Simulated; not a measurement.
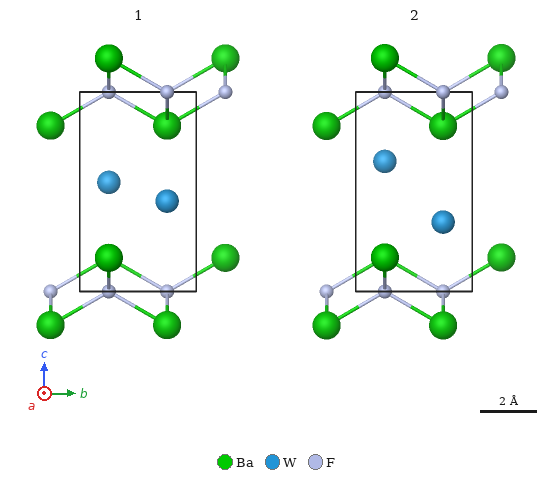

Two geometries of solid BaWF (a generated structure, set up in P4/nmm), drawn at one scale. One is the start of a relaxation, the other its converged end. Style: ball-and-stick. Shown: the cell of the calculation, along the a axis.

All numbers below come from an electronic-structure code, DFT, PAW plane waves, PBE. Set-up: plane-wave cutoff 420 eV; k-point mesh 6 × 6 × 4; occupations fermi dirac; smearing width 0.0149 eV; no spin polarisation; atoms relaxed in a fixed cell; at most 80 steps.

Which one is relaxed?

Answer. Structure 1 is the relaxed one. The start is a swapped structure. After 6 accepted moves (7 points after the start) the energy has fallen by 915 meV per atom. The largest force component goes from 4.7 to 0.0056 eV/Å. 1 step only repeated the SCF at the same geometry. The largest moves, 0.75 Å, are those of W atoms. Largest moves by element: W 0.75 Å, Ba 0.01 Å. F stays in place. The cell doesn't change. Some distances before and after: Ba–W 3.438 → 2.701 Å, W–W 3.663 → 3.025 Å, Ba–W 3.210 → 3.580 Å, Ba–F 2.414 → 2.408 Å. The space group stays P4/nmm (No. 129).

Timing: the run behind this (6 atoms in its input) took 56 s on 2 threads of Arm Neoverse V2, with a peak memory of 0.48 GiB. Launch command: `dft run input.yaml --threads 2 --pin off --max-ram 2560MiB --backend cpu --events-out ev --progress --plain --runs-dir out`. The host was shared, and the program was a development build.
